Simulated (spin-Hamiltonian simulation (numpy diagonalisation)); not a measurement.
# Repolarisation of muonium (253 MHz)

Computed from the exact levels of a muon and an electron spin that couple to one another. The muon's hyperfine coupling is 253 MHz, the same in all directions. In the right-hand plot larger points have a larger amplitude, and those under 0.02 are left out.

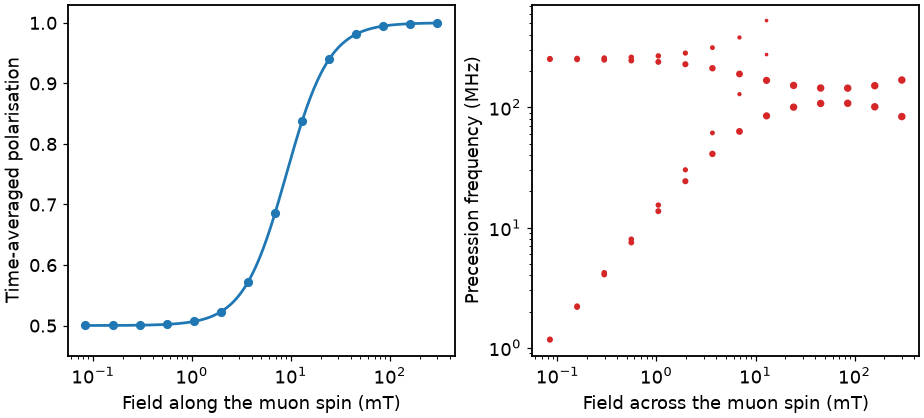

At low field half of the polarisation is lost to oscillations between muon and electron. A field along the spin restores it: P = 1/2 + x²/(2(1 + x²)) with x = B/B₀ (the line). B₀ is the hyperfine coupling over the summed gyromagnetic ratios, 8.98 mT here, and there P is 0.75. At 300 mT across the spin two frequencies remain, 83.945 and 169.06 MHz; their sum is the hyperfine coupling.
